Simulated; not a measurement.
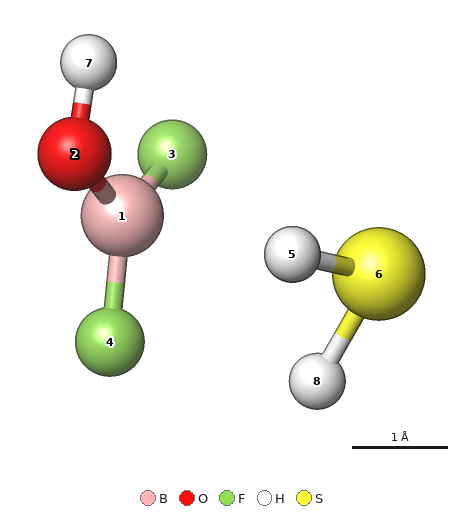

Fig. 1: The input geometry (ball-and-stick view, seen at a tilt; atoms are numbered from 1 in the order of the input). Bond lengths as drawn: B–F 1.34 Å, B–O 1.36 Å, H–O 0.97 Å and H–S 1.36 Å.

**BH3SOF2: nudged elastic band**

BH3SOF2, computed with UKS PBE-D4/def2-SVP.

It belongs to a series of runs on one base structure; here: band between the two ends. Figures and captions count atoms from 1; the log counts them from 0 in places.

**Input file**
```yaml
crystal:
  periodic: [false, false, false]
  atoms:
    - { symbol: B, position_ang: [-0.488061, 0.803523, -0.566764] }
    - { symbol: O, position_ang: [0.805624, 0.847352, -0.979028] }
    - { symbol: F, position_ang: [-1.470307, 0.305715, -1.327093] }
    - { symbol: F, position_ang: [-0.811808, 1.374323, 0.597691] }
    - { symbol: H, position_ang: [1.311403, -1.205532, 1.029834] }
    - { symbol: S, position_ang: [0.089122, -1.788836, 1.168019] }
    - { symbol: H, position_ang: [0.918455, 0.406388, -1.83982] }
    - { symbol: H, position_ang: [-0.354428, -0.742934, 1.917159] }
magnetization:
  spin_polarized: true
basis:
  gaussian: { orbitals: def2-SVP }
hamiltonian:
  xc: pbe
  dispersion: d4
neb:
  order_check: false
  images: 7
  f_tol: 0.05
  max_iterations: 60
  final_atoms:
    - { symbol: B, position_ang: [-0.63023119, 0.25267297, -0.07192209] }
    - { symbol: O, position_ang: [1.08159859, 0.42541838, -0.55851155] }
    - { symbol: F, position_ang: [-1.20849466, 0.08985718, -1.29902277] }
    - { symbol: F, position_ang: [-0.88044059, 1.41079991, 0.57683522] }
    - { symbol: H, position_ang: [1.38018893, -0.44743441, -0.19946065] }
    - { symbol: S, position_ang: [-0.55189574, -1.34623358, 0.96051042] }
    - { symbol: H, position_ang: [1.06894377, 0.32179535, -1.53440285] }
    - { symbol: H, position_ang: [-0.2596691, -0.7068768, 2.12597227] }
  initial_path:
    images:
      - { positions_ang: [[-0.488061, 0.803523, -0.566764], [0.805624, 0.847352, -0.979028], [-1.470307, 0.305715, -1.327093], [-0.811808, 1.374323, 0.597691], [1.311403, -1.205532, 1.029834], [0.089122, -1.788836, 1.168019], [0.918455, 0.406388, -1.83982], [-0.354428, -0.742934, 1.917159]] }
      - { positions_ang: [[-0.53311975, 0.70779425, -0.47839602], [0.86407655, 0.74799298, -0.88051207], [-1.43748167, 0.28094411, -1.32724563], [-0.8557592, 1.3916819, 0.58505489], [1.25741389, -1.06260426, 0.79323389], [-0.00061333, -1.69408404, 1.11331341], [0.97640482, 0.36924435, -1.76006299], [-0.27092133, -0.74097028, 1.95461252]] }
      - { positions_ang: [[-0.57817849, 0.6120655, -0.39002805], [0.92252911, 0.64863395, -0.78199614], [-1.40465633, 0.25617322, -1.32739826], [-0.89971039, 1.4090408, 0.57241879], [1.20342478, -0.91967653, 0.55663379], [-0.09034865, -1.59933208, 1.05860782], [1.03435464, 0.33210069, -1.68030598], [-0.18741466, -0.73900655, 1.99206603]] }
      - { positions_ang: [[-0.62323724, 0.51633675, -0.30166007], [0.98098166, 0.54927493, -0.68348022], [-1.371831, 0.23140233, -1.32755089], [-0.94366159, 1.42639969, 0.55978268], [1.14943566, -0.77674879, 0.32003368], [-0.18008398, -1.50458012, 1.00390223], [1.09230446, 0.29495704, -1.60054897], [-0.10390798, -0.73704283, 2.02951955]] }
      - { positions_ang: [[-0.66829599, 0.420608, -0.21329209], [1.03943421, 0.44991591, -0.58496429], [-1.33900566, 0.20663143, -1.32770352], [-0.98761279, 1.44375859, 0.54714657], [1.09544655, -0.63382105, 0.08343357], [-0.2698193, -1.40982816, 0.94919664], [1.15025428, 0.25781339, -1.52079196], [-0.02040131, -0.7350791, 2.06697307]] }
      - { positions_ang: [[-0.65877979, 0.37862424, -0.17794959], [1.04997531, 0.44379153, -0.5783511], [-1.30637791, 0.17743787, -1.32053333], [-0.96081974, 1.43551892, 0.55456873], [1.16663214, -0.58722439, 0.01271002], [-0.34033841, -1.39392952, 0.95202509], [1.12992665, 0.27380888, -1.52419468], [-0.08021826, -0.72802853, 2.08172287]] }
      - { positions_ang: [[-0.64926359, 0.33664049, -0.14260709], [1.0605164, 0.43766715, -0.57173792], [-1.27375016, 0.14824431, -1.31336314], [-0.93402669, 1.42727925, 0.56199089], [1.23781774, -0.54062773, -0.05801354], [-0.41085752, -1.37803087, 0.95485353], [1.10959902, 0.28980437, -1.5275974], [-0.1400352, -0.72097795, 2.09647267]] }
      - { positions_ang: [[-0.63974739, 0.29465673, -0.10726459], [1.0710575, 0.43154276, -0.56512474], [-1.24112241, 0.11905074, -1.30619296], [-0.90723364, 1.41903958, 0.56941306], [1.30900333, -0.49403107, -0.12873709], [-0.48137663, -1.36213222, 0.95768198], [1.0892714, 0.30579986, -1.53100013], [-0.19985215, -0.71392738, 2.11122247]] }
      - { positions_ang: [[-0.63023119, 0.25267297, -0.07192209], [1.08159859, 0.42541838, -0.55851155], [-1.20849466, 0.08985718, -1.29902277], [-0.88044059, 1.41079991, 0.57683522], [1.38018893, -0.44743441, -0.19946065], [-0.55189574, -1.34623358, 0.96051042], [1.06894377, 0.32179535, -1.53440285], [-0.2596691, -0.7068768, 2.12597227]] }
```

Run on 2 threads of AMD EPYC (Zen 5), 16 GiB of memory available, shared host.

Launched with:
```bash
dft run input.yaml --threads 2 --pin off --max-ram 3072MiB --backend cpu --events-out ev --progress --plain --runs-dir out
```

**The program's output**
```
Engine: dft, x86_64-unknown-linux-gnu
Functional definition: PBE
  parameter kappa = 0.804
  parameter beta = 0.06672455060314922
  exchange = pbe_x(kappa = kappa, mu = beta*pi^2/3)
  correlation = pbe_c(beta = beta)
972 factors; their error is unknown
mean field evaluation 1: about -19017.7509 eV, gradient 4.1e1 eV
mean field evaluation 2: about -19003.7293 eV, gradient 7.4e1 eV
mean field evaluation 4: about -19023.2636 eV, gradient 3.8e0 eV
mean field evaluation 8: about -19023.3049 eV, gradient 9.8e-2 eV
mean field evaluation 16: about -19023.2578 eV, gradient 2.5e-5 eV
mean field -19023.25782529 eV, -699.0918306521 hartree, gradient 2.5e-5 eV, S^2 0.000000; 0 other end points of the search recorded, 0 dependent functions left out
the calculation of the forces begins
reference -19023.25785519 eV, -699.0918317509 hartree; 25, 25 occupied and 64, 64 virtual orbitals, 972 factors
972 factors; their error is unknown
mean field evaluation 32: about -19022.7748 eV, gradient 1.6e-4 eV
mean field -19022.77479534 eV, -699.0740796287 hartree, gradient 2.6e-5 eV, S^2 0.000000; 0 other end points of the search recorded, 0 dependent functions left out
[... from here on the field's lines of each further geometry are left out, up to the last ...]
NEB iter   1: max|band force component| = 4.968e0 eV/Å  barrier→ = 1.5511 eV  barrier← = 1.0813 eV  Δτ_max = 0.2000 Å  (264 SCF iters)
NEB iter   2: max|band force component| = 3.443e0 eV/Å  barrier→ = 1.1411 eV  barrier← = 0.6713 eV  Δτ_max = 0.2000 Å  (219 SCF iters)
NEB iter   3: max|band force component| = 6.785e0 eV/Å  barrier→ = 1.1388 eV  barrier← = 0.6689 eV  Δτ_max = 0.0993 Å  (215 SCF iters)
NEB iter   4: max|band force component| = 1.921e0 eV/Å  barrier→ = 1.1023 eV  barrier← = 0.6324 eV  Δτ_max = 0.2000 Å  (209 SCF iters)
NEB iter   5: max|band force component| = 2.200e0 eV/Å  barrier→ = 0.9876 eV  barrier← = 0.5178 eV  Δτ_max = 0.1004 Å  (214 SCF iters)
NEB iter   6: max|band force component| = 7.864e-1 eV/Å  barrier→ = 0.8713 eV  barrier← = 0.4015 eV  Δτ_max = 0.1325 Å  (204 SCF iters)
NEB iter   7: max|band force component| = 5.207e-1 eV/Å  barrier→ = 0.7817 eV  barrier← = 0.3118 eV  Δτ_max = 0.0847 Å  (198 SCF iters)
NEB iter   8: max|band force component| = 4.577e-1 eV/Å  barrier→ = 0.7682 eV  barrier← = 0.2984 eV  CI = image 6  Δτ_max = 0.1140 Å  (194 SCF iters)
NEB iter   9: max|band force component| = 4.013e-1 eV/Å  barrier→ = 0.8350 eV  barrier← = 0.3652 eV  CI = image 6  Δτ_max = 0.0416 Å  (197 SCF iters)
NEB iter  10: max|band force component| = 2.691e-1 eV/Å  barrier→ = 0.8261 eV  barrier← = 0.3563 eV  CI = image 6  Δτ_max = 0.0196 Å  (192 SCF iters)
NEB iter  11: max|band force component| = 9.522e-2 eV/Å  barrier→ = 0.8206 eV  barrier← = 0.3507 eV  CI = image 6  Δτ_max = 0.0146 Å  (192 SCF iters)
NEB iter  12: max|band force component| = 5.548e-2 eV/Å  barrier→ = 0.8189 eV  barrier← = 0.3490 eV  CI = image 6  Δτ_max = 0.0163 Å  (181 SCF iters)
the calculation of the forces begins
reference -19022.69921491 eV, -699.0713020992 hartree; 25, 25 occupied and 64, 64 virtual orbitals, 972 factors
972 factors; their error is unknown
mean field evaluation 800: about -19022.4726 eV, gradient 2.5e-1 eV
mean field -19022.42450606 eV, -699.0612067353 hartree, gradient 7.2e-6 eV, S^2 0.000000; 1 other end points of the search recorded, 0 dependent functions left out
the calculation of the forces begins
reference -19022.42453458 eV, -699.0612077832 hartree; 25, 25 occupied and 64, 64 virtual orbitals, 972 factors
NEB iter  13: max|band force component| = 3.297e-2 eV/Å  barrier→ = 0.8181 eV  barrier← = 0.3483 eV  CI = image 6  Δτ_max = 0.0000 Å  (402 SCF iters)
```

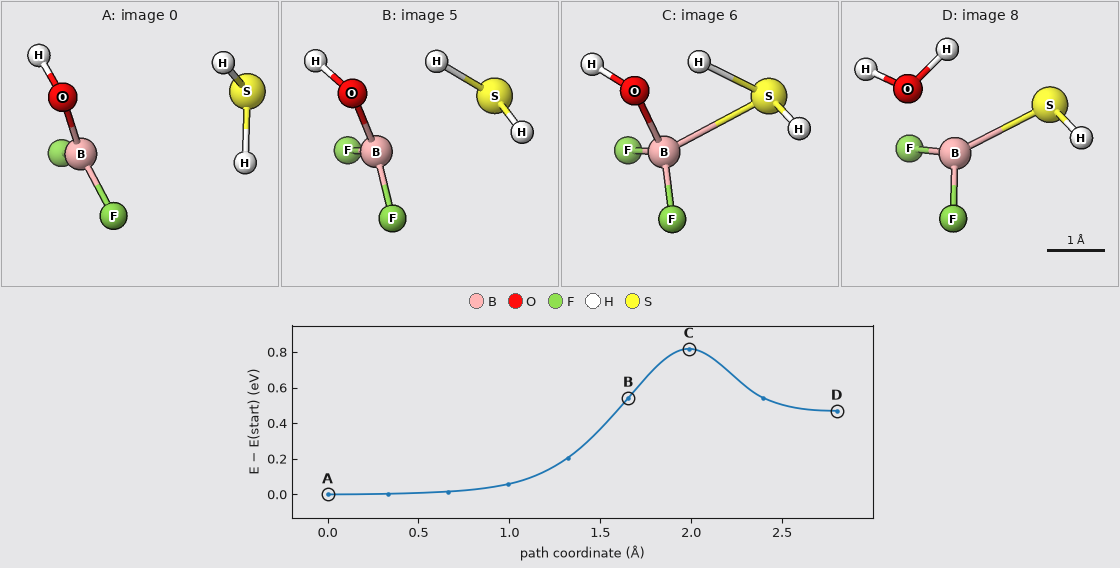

Fig. 2: Images of the last band (counted from 0; ball-and-stick, seen at a tilt) above the energy along the path; the line is a cubic interpolation that uses the forces. The highest image is number 6, 0.818 eV above the start and 0.348 eV above the end (the climbing image); the end lies 0.470 eV above the start. The path is 2.80 Å long. The band converged in 13 iterations.

```
Total energy: -19022.57280638 eV, -699.0666566716 hartree
Atom 0 at    -0.529028     0.405017    -0.235791 Å, force     0.030230     0.003861    -0.012492 eV/Å
Atom 1 at     0.972539     0.447541    -0.532774 Å, force     0.010401    -0.003014     0.016592 eV/Å
Atom 2 at    -1.252000     0.119102    -1.349816 Å, force    -0.011972     0.007411    -0.023714 eV/Å
Atom 3 at    -0.933886     1.434869     0.536964 Å, force    -0.016495     0.011801     0.013081 eV/Å
Atom 4 at     0.921415    -0.668585     0.112423 Å, force     0.000883     0.008656    -0.000605 eV/Å
Atom 5 at    -0.305009    -1.365210     0.904868 Å, force     0.004529    -0.020980     0.015610 eV/Å
Atom 6 at     1.126116     0.331942    -1.492898 Å, force    -0.017765    -0.008969    -0.008131 eV/Å
Atom 7 at    -0.000147    -0.704677     2.057023 Å, force     0.000190     0.001234    -0.000341 eV/Å
Dipole moment:     0.497036    -0.190638    -0.077927 e Å
this run last wrote the band of iteration 13 to [file]
```

**The last band as extended XYZ (Å, eV, eV/Å)**
```
8
Properties=species:S:1:pos:R:3:forces:R:3 image=0 energy=-19023.39088
B    -0.4881    0.8035   -0.5668    0.0064   0.0117  -0.0008
O     0.8056    0.8474   -0.9790   -0.0016  -0.0050  -0.0031
F    -1.4703    0.3057   -1.3271   -0.0030  -0.0031   0.0005
F    -0.8118    1.3743    0.5977   -0.0029  -0.0038   0.0017
H     1.3114   -1.2055    1.0298   -0.0024  -0.0023   0.0006
S     0.0891   -1.7888    1.1680    0.0042   0.0045  -0.0003
H     0.9185    0.4064   -1.8398    0.0009  -0.0001   0.0014
H    -0.3544   -0.7429    1.9172   -0.0016  -0.0018   0.0000
8
Properties=species:S:1:pos:R:3:forces:R:3 image=1 energy=-19023.38736
B    -0.5011    0.8010   -0.5714    0.0012   0.0010  -0.0007
O     0.8187    0.8195   -0.9010   -0.0036  -0.0013  -0.0060
F    -1.4367    0.3094   -1.3915   -0.0039   0.0031   0.0013
F    -0.8882    1.3833    0.5655    0.0040  -0.0003   0.0037
H     1.2175   -1.1990    0.8238    0.0077  -0.0027   0.0128
S     0.0497   -1.7793    1.2143    0.0042  -0.0014  -0.0014
H     0.9754    0.3841   -1.7578   -0.0002   0.0016  -0.0042
H    -0.2353   -0.7190    2.0182   -0.0095   0.0000  -0.0055
8
Properties=species:S:1:pos:R:3:forces:R:3 image=2 energy=-19023.37493
B    -0.5015    0.7934   -0.5607    0.0011   0.0075  -0.0125
O     0.8336    0.8167   -0.8352   -0.0073   0.0054  -0.0111
F    -1.3923    0.2703   -1.4104   -0.0100   0.0174  -0.0063
F    -0.9408    1.4041    0.5394    0.0055   0.0019   0.0044
H     1.0765   -1.1847    0.6293    0.0246  -0.0170   0.0309
S    -0.0110   -1.7544    1.2173    0.0129  -0.0164   0.0121
H     1.0285    0.3794   -1.6832   -0.0061   0.0040  -0.0142
H    -0.0930   -0.7248    2.1035   -0.0207  -0.0027  -0.0032
8
Properties=species:S:1:pos:R:3:forces:R:3 image=3 energy=-19023.33309
B    -0.4786    0.7485   -0.5212   -0.0121   0.0694  -0.0704
O     0.8670    0.7846   -0.7643    0.0042   0.0621  -0.0495
F    -1.3346    0.1940   -1.3869   -0.0264   0.0437  -0.0276
F    -0.9532    1.4140    0.5307   -0.0047   0.0139   0.0028
H     0.9292   -1.0942    0.4762    0.0265  -0.1021   0.0876
S    -0.1058   -1.6705    1.1506    0.0593  -0.0856   0.0664
H     1.0884    0.3416   -1.6027   -0.0124   0.0105  -0.0310
H    -0.0124   -0.7179    2.1178   -0.0344  -0.0119   0.0217
8
Properties=species:S:1:pos:R:3:forces:R:3 image=4 energy=-19023.18361
B    -0.4646    0.6494   -0.4442    0.0492   0.2906  -0.2395
O     0.8968    0.6904   -0.6859   -0.0511   0.2807  -0.1729
F    -1.3052    0.1348   -1.3533   -0.0452   0.0614  -0.0522
F    -0.9443    1.4076    0.5443   -0.0287  -0.0065   0.0295
H     0.8663   -0.9634    0.3690   -0.0067  -0.3085   0.2503
S    -0.1816   -1.5397    1.0410    0.1116  -0.2737   0.1920
H     1.1077    0.3184   -1.5605   -0.0031  -0.0206  -0.0508
H     0.0249   -0.6975    2.0895   -0.0259  -0.0234   0.0436
8
Properties=species:S:1:pos:R:3:forces:R:3 image=5 energy=-19022.84805
B    -0.4743    0.5176   -0.3386    0.2416   0.4095  -0.3848
O     0.9335    0.5671   -0.6026   -0.1295   0.4489  -0.2330
F    -1.2770    0.1156   -1.3467   -0.0686   0.0207  -0.0410
F    -0.9376    1.4192    0.5437   -0.0466  -0.0493   0.0660
H     0.8629   -0.8302    0.2625   -0.2238  -0.5947   0.5653
S    -0.2408   -1.4217    0.9448    0.2288  -0.2424   0.1101
H     1.1135    0.3274   -1.5293   -0.0247   0.0220  -0.1001
H     0.0199   -0.6948    2.0661    0.0229  -0.0147   0.0174
8
Properties=species:S:1:pos:R:3:forces:R:3 image=6 energy=-19022.57278
B    -0.5290    0.4050   -0.2358    0.0302   0.0039  -0.0125
O     0.9725    0.4475   -0.5328    0.0104  -0.0030   0.0166
F    -1.2520    0.1191   -1.3498   -0.0120   0.0074  -0.0237
F    -0.9339    1.4349    0.5370   -0.0165   0.0118   0.0131
H     0.9214   -0.6686    0.1124    0.0009   0.0087  -0.0006
S    -0.3050   -1.3652    0.9049    0.0045  -0.0210   0.0156
H     1.1261    0.3319   -1.4929   -0.0178  -0.0090  -0.0081
H    -0.0001   -0.7047    2.0570    0.0002   0.0012  -0.0003
8
Properties=species:S:1:pos:R:3:forces:R:3 image=7 energy=-19022.84690
B    -0.6146    0.3085   -0.1304   -0.1099  -0.1299   0.1386
O     1.0306    0.4088   -0.5049    0.0759  -0.0341   0.0393
F    -1.2268    0.1112   -1.3337    0.0269  -0.0132   0.0186
F    -0.9276    1.4364    0.5434    0.0097   0.0062   0.0082
H     1.1296   -0.5173   -0.0752    0.2799   0.1902  -0.2564
S    -0.4676   -1.3411    0.9219   -0.2162   0.0311   0.0351
H     1.1250    0.3044   -1.4763   -0.0134  -0.0555   0.0154
H    -0.0485   -0.7109    2.0552   -0.0529   0.0052   0.0012
8
Properties=species:S:1:pos:R:3:forces:R:3 image=8 energy=-19022.92104
B    -0.6302    0.2527   -0.0719   -0.0017  -0.0067  -0.0024
O     1.0816    0.4254   -0.5585   -0.0027  -0.0168  -0.0062
F    -1.2085    0.0899   -1.2990   -0.0007   0.0004   0.0098
F    -0.8804    1.4108    0.5768   -0.0010  -0.0007  -0.0036
H     1.3802   -0.4474   -0.1995   -0.0015   0.0134  -0.0133
S    -0.5519   -1.3462    0.9605   -0.0002   0.0112  -0.0075
H     1.0689    0.3218   -1.5344    0.0055  -0.0005   0.0244
H    -0.2597   -0.7069    2.1260    0.0022  -0.0002  -0.0012
```

**Key numbers**

```csv
quantity,value
outcome,converged
"highest image above the start",0.818 eV
"highest image above the end",0.348 eV
wall time,66 s (CPU time 2.1 min)
peak memory,0.17 GiB
```

**Remarks**

Whether the highest image is a saddle point, and of what order, was not checked.
